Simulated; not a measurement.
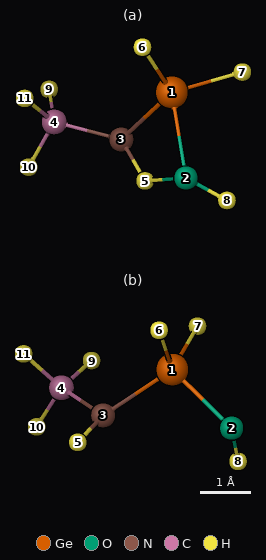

The structure of CH$_{7}$GeNO (started from a transition state, displaced along its imaginary mode) before (top) and after (bottom) a relaxation, at one scale.

A ball-and-stick model, seen at a tilt.

The calculation used RKS PBE0-D4/def2-TZVP.

Input file:
```yaml
crystal:
  periodic: [false, false, false]
  atoms:
    - {symbol: Ge, position_ang: [0.180235, 1.131092, 0.545829]}
    - {symbol: O, position_ang: [1.914113, 0.453048, 0.288804]}
    - {symbol: N, position_ang: [-0.127177, -0.218687, -0.589561]}
    - {symbol: C, position_ang: [-1.209090, -1.191948, -0.441108]}
    - {symbol: H, position_ang: [1.077320, -0.263243, -0.426467]}
    - {symbol: H, position_ang: [-0.242493, 1.071404, 2.034810]}
    - {symbol: H, position_ang: [0.368490, 2.580184, 0.071688]}
    - {symbol: H, position_ang: [2.566766, 0.931392, -0.234627]}
    - {symbol: H, position_ang: [-2.173902, -0.911833, -0.900499]}
    - {symbol: H, position_ang: [-0.900206, -2.106900, -0.946894]}
    - {symbol: H, position_ang: [-1.453957, -1.474307, 0.597924]}
basis:
  gaussian: {orbitals: def2-TZVP}
hamiltonian: {xc: pbe0, dispersion: d4}
relax: {f_tol: 0.005, max_steps: 200}
```

Launched with:
```bash
dft run in.yaml --threads 8 --pin off --events-out ev --progress --plain --max-ram 19148MiB
```

### Describe what moved and what it gained.

The energy falls by 196.2 kJ/mol in 24 accepted moves (27 points after the start). The largest force component goes from 2.2 to 0.0025 eV/Å. The line search rejected the trial steps at points 8, 15, 23 of the run. The largest move after the best rigid fit is that of H5, 1.48 Å. Largest moves by element: H 1.48 Å, O 0.98 Å, N 0.74 Å, Ge 0.31 Å, C 0.16 Å. Near-neighbour distances that change, for instance: O2–H5 1.313 → 3.195 Å, N3–H5 1.216 → 1.009 Å, Ge1–O2 1.879 → 1.778 Å, Ge1–N3 1.790 → 1.827 Å. Among the angles between lasting bonds that change: Ge1–N3–H5 76.9° → 114.8°, O2–Ge1–N3 78.4° → 107.2°, C4–N3–H5 134.0° → 112.6°. Groups turn about Ge1–O2 by about 60°.

Time and hardware: a run of the PBE0-D4/def2-TZVP calculation behind this (11 atoms in its input) needed 52 s (wall time) on 8 threads of Arm Neoverse V1. The host was shared, so the time is rough. The program was a development build.
